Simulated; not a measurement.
# SrClBr: the cell at several levels of theory, part 3 of 3

The system is a free-standing Janus 2H monolayer of SrClBr, a generated structure that needn't be the ground state.

Plane waves. Earlier steps stand in the parts before.

## Step 4: Relaxation with PBEsol

Start: the result of step 2.

input.yaml

```yaml
crystal:
  lattice:
    - [4.2950301136, 0.0, 0.0]
    - [-2.1475150568, 3.7196051884, 0.0]
    - [0.0, 0.0, 31.41609736]
  atoms:
    - { symbol: Sr, position: [0.3333333333, 0.6666666667, 0.2890036693] }
    - { symbol: Cl, position: [0.6666666667, 0.3333333333, 0.3401835233] }
    - { symbol: Br, position: [0.6666666667, 0.3333333333, 0.230244827] }
  periodic: [true, true, false]
kpoints:
  mp_grid: { grid: [6, 6, 1] }
hamiltonian:
  xc: pbesol
scf:
  occupations: { method: fermi_dirac, width: 0.02 }
relax:
  f_tol: 0.005
  cell: {}
output:
  write_density: true
  write_potential: true
  elf: true
  volumetric_format: npy
```

Launch:

```sh
> dft run input.yaml --threads 4 --pin off --max-ram 5529MiB --backend cpu --events-out ev --progress --plain --runs-dir out
```

Output (excerpt; [...] marks lines left out):

```text
Warning: RAYON_NUM_THREADS=4 ignored (pool sized by the plan → 4); use --threads N
[...]
Pseudopotentials: kind: paw
Pseudopotential: Sr, paw, valence charge 10, recommended cutoff 420 eV (normal), Sr.paw
Pseudopotential: Cl, paw, valence charge 7, recommended cutoff 420 eV (normal), Cl.paw
Pseudopotential: Br, paw, valence charge 7, recommended cutoff 420 eV (normal), Br.paw
Functional definition: PBEsol
[...]
Crystal: 3 atoms, lattice volume = 501.898 Å³
Basis set: ecut = 420 eV, 9747 PW (Γ), exchange–correlation on 60×60×432 points (8 copies of the dense FFT grid, shifted against one another)
[...]
WARN: The output density's exchange-correlation potential varies sharply where the density is thin. Do not read a vacuum level from v_tot or v_xc, or from such a field of the output density. On a cell that repeats whose density bears no net charge and no dipole along the vacuum's axis use [...]
  F+E_penalty+E_count = -7295.89849687 eV   max|allowed force component| = 2.607e-4 eV/Å   (the final SCF, on the basis selected at the relaxed cell)
  cell:  # Å, volume = 482.6916 Å³
    - [4.212049057543459, -6.141831936250487e-18, -8.073943495512857e-129]
    - [-2.1060245287717296, 3.6477414858189388, -2.96316136879947e-129]
    - [-5.905704691822402e-128, -5.91237113574879e-128, 31.41609736]
  atoms:
    - { symbol: Sr, position: [0.3333333333333332, 0.6666666666666664, 0.28897692108873124] }
    - { symbol: Cl, position: [0.6666666666666666, 0.3333333333333332, 0.3396696142748445] }
    - { symbol: Br, position: [0.6666666666666666, 0.3333333333333332, 0.23078548423642425] }
```

Run time: 9.7 s. Hardware: 4 threads of Intel Xeon Platinum 8488C (Sapphire Rapids), shared host; peak memory 0.75 GiB.

The path of the relaxation:

```
step  energy change (meV/atom)  largest force (eV/Å)  area (Å²/atom)
   1                       0.0                0.2104           5.325
   2                      -5.2                0.0162           5.249
   3                      -6.6                0.0388           5.174
   4                      -7.0                0.0113           5.122
   5                      -7.0                0.0107           5.121
   6                      -7.0                0.0002           5.121
   7                      -6.9                0.0003           5.121
```

The table lists every geometry solved, with passes on a fresh basis, whose energies don't compare exactly with the rows above.

|  | before | after | change |
| --- | --- | --- | --- |
| a (Å) | 4.295 | 4.212 | -1.93 % |
| area (Å²/atom) | 5.325 | 5.121 | -3.83 % |
| shortest distance (Å) | 2.955 | 2.907 | -1.64 % |
| thickness (Å) | 3.454 | 3.421 | -0.033 Å |

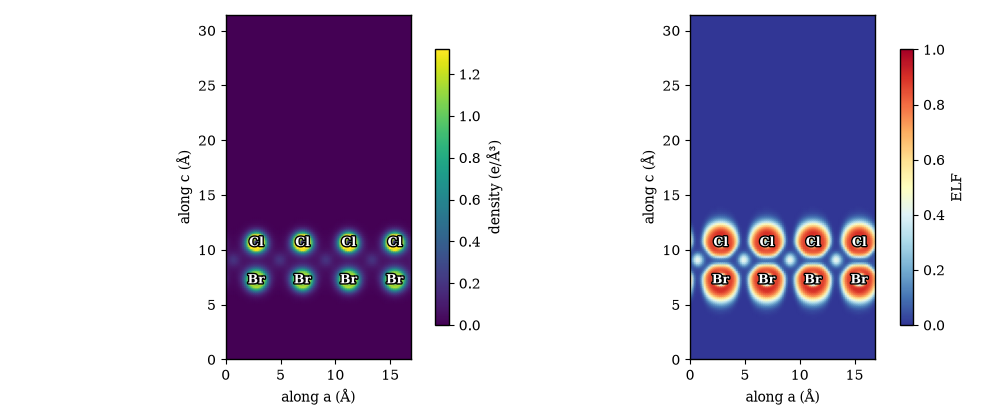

Density (left) and ELF (right) in a lattice plane of the grid's cell (edges 4.21 and 31.42 Å, at 0.333 of the third edge), which holds Cl and Br. Only atoms in the plane are labelled; the density scale stops at 1.32 e/Å³. Both are smooth fields of the valence electrons: close to the nuclei they are not physical.

Maxima of ELF outside the ion cores: 0.90 in the shell around Br, 0.9 Å from Br; 0.90 in the shell around Cl, 0.9 Å from Cl.

## Step 5: LDA: cell and atoms

The cell of step 2 is the starting point.

input.yaml: that of step 4 with these lines changed.

```diff
@@ -13,3 +13,3 @@
 hamiltonian:
-  xc: pbesol
+  xc: lda
 scf:
@@ -19,6 +19 @@
   cell: {}
-output:
-  write_density: true
-  write_potential: true
-  elf: true
-  volumetric_format: npy
```

Launch:

```sh
> dft run input.yaml --threads 4 --pin off --max-ram 5529MiB --backend cpu --events-out ev --progress --plain --runs-dir out
```

Output (excerpt; [...] marks lines left out):

```text
Warning: RAYON_NUM_THREADS=4 ignored (pool sized by the plan → 4); use --threads N
[...]
Pseudopotentials: kind: paw
Pseudopotential: Sr, paw, valence charge 10, recommended cutoff 420 eV (normal), Sr.paw
Pseudopotential: Cl, paw, valence charge 7, recommended cutoff 420 eV (normal), Cl.paw
Pseudopotential: Br, paw, valence charge 7, recommended cutoff 420 eV (normal), Br.paw
Functional definition: SPW92
[...]
Crystal: 3 atoms, lattice volume = 501.898 Å³
[...]
  cell:  # Å, volume = 465.1451 Å³
    - [4.134783564300532, -1.186062724340494e-17, 7.862235809149184e-129]
    - [-2.067391782150266, 3.580827605834629, 6.953784807791088e-130]
    - [5.750850613719471e-128, 3.90757764644759e-128, 31.41609736]
  atoms:
    - { symbol: Sr, position: [0.33333333333333337, 0.6666666666666667, 0.28894610182908426] }
    - { symbol: Cl, position: [0.6666666666666667, 0.33333333333333337, 0.3393622327763016] }
    - { symbol: Br, position: [0.6666666666666667, 0.33333333333333337, 0.23112368499461422] }
```

It took 6.5 s on 4 threads of Intel Xeon Platinum 8488C (Sapphire Rapids), shared host; peak memory 0.65 GiB.

The steps:

```csv
step,energy change (meV/atom),largest force (eV/Å),area (Å²/atom)
1,0.0,0.3904,5.325
2,-19.4,0.0377,5.174
3,-24.7,0.0903,5.024
4,-26.0,0.0197,4.939
5,-26.1,0.0047,4.935
6,-25.9,0.0049,4.935
```

The table lists every geometry solved, with passes on a fresh basis, whose energies don't compare exactly with the rows above.

```
                       before  after    change
                a (Å)   4.295  4.135   -3.73 %
       area (Å²/atom)   5.325  4.935   -7.32 %
shortest distance (Å)   2.955  2.865   -3.06 %
        thickness (Å)   3.454  3.400  -0.053 Å
```

## Step 6: HSE06: cell and atoms

The cell of step 3 is the starting point.

input.yaml

```yaml
crystal:
  lattice:
    - [4.2650295893, 0.0, 0.0]
    - [-2.1325147947, 3.6936239722, 0.0]
    - [0.0, 0.0, 31.41609736]
  atoms:
    - { symbol: Sr, position: [0.3333333333, 0.6666666667, 0.2889453339] }
    - { symbol: Cl, position: [0.6666666667, 0.3333333333, 0.3401728329] }
    - { symbol: Br, position: [0.6666666667, 0.3333333333, 0.2303138528] }
  periodic: [true, true, false]
kpoints:
  mp_grid: { grid: [6, 6, 1] }
hamiltonian:
  xc: hse06
scf:
  occupations: { method: fermi_dirac, width: 0.02 }
relax:
  f_tol: 0.005
  cell: {}
```

Launch:

```sh
> dft run input.yaml --threads 4 --pin off --max-ram 5529MiB --backend cpu --events-out ev --progress --plain --runs-dir out
```

Output (excerpt; [...] marks lines left out):

```text
Warning: RAYON_NUM_THREADS=4 ignored (pool sized by the plan → 4); use --threads N
[...]
Pseudopotentials: kind: paw
Pseudopotential: Sr, paw, valence charge 10, recommended cutoff 420 eV (normal), Sr.paw
Pseudopotential: Cl, paw, valence charge 7, recommended cutoff 420 eV (normal), Cl.paw
Pseudopotential: Br, paw, valence charge 7, recommended cutoff 420 eV (normal), Br.paw
Functional definition: HSE06
[...]
Crystal: 3 atoms, lattice volume = 494.911 Å³
[...]
  cell:  # Å, volume = 499.3122 Å³
    - [4.283952711434278, 2.8995614739620438e-11, -5.6353343535521745e-129]
    - [-2.14197635574225, 3.7100118766988133, 2.2668850082205884e-129]
    - [-4.1509726720769384e-128, -4.684674553420169e-129, 31.41609736]
  atoms:
    - { symbol: Sr, position: [0.3333333333333333, 0.6666666666666666, 0.2889685595176586] }
    - { symbol: Cl, position: [0.6666666666666666, 0.3333333333333333, 0.33977456740263723] }
    - { symbol: Br, position: [0.6666666666666666, 0.3333333333333333, 0.23068889267970405] }
```

Run time: 3.8 min. Hardware: 4 threads of Intel Xeon Platinum 8488C (Sapphire Rapids), shared host; peak memory 2.6 GiB.

Ionic steps:

| step | energy change (meV/atom) | largest force (eV/Å) | area (Å²/atom) |
| --- | --- | --- | --- |
| 1 | 0.0 | 0.0472 | 5.251 |
| 2 | -0.3 | 0.0168 | 5.274 |
| 3 | -0.3 | 0.0098 | 5.286 |
| 4 | -0.3 | 0.0012 | 5.298 |
| 5 | -0.3 | 0.0012 | 5.298 |

The table lists every geometry solved, with passes on a fresh basis, whose energies don't compare exactly with the rows above.

|  | before | after | change |
| --- | --- | --- | --- |
| a (Å) | 4.265 | 4.284 | +0.44 % |
| area (Å²/atom) | 5.251 | 5.298 | +0.89 % |
| shortest distance (Å) | 2.942 | 2.944 | +0.07 % |
| thickness (Å) | 3.451 | 3.427 | -0.024 Å |

## Step 7: All levels compared

The summary covers parts 1 to 3.

| level | a (Å) | area (Å²/atom) | SCF geometries |
| --- | --- | --- | --- |
| PBE | 4.295 | 5.325 | 7 |
| r2SCAN | 4.265 | 5.251 | 6 |
| PBEsol | 4.212 | 5.121 | 7 |
| LDA | 4.135 | 4.935 | 6 |
| HSE06 | 4.284 | 5.298 | 5 |

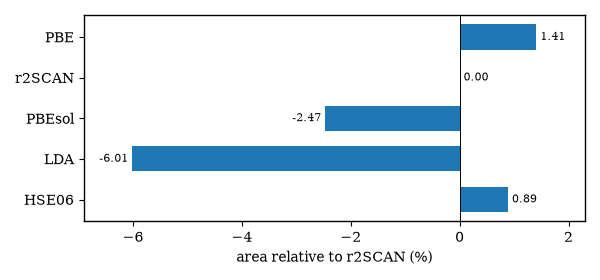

Relaxed area of each level against r2SCAN.

What this shows: The first relaxation changed the area by +21.3 % from the start. LDA gives the smallest cell and PBE the largest; they differ by 7.9 % in area, a mean of 3.9 % in length. The meshes differ: PBE 12×12×1, r2SCAN 6×6×1, PBEsol 6×6×1, LDA 6×6×1, HSE06 6×6×1.
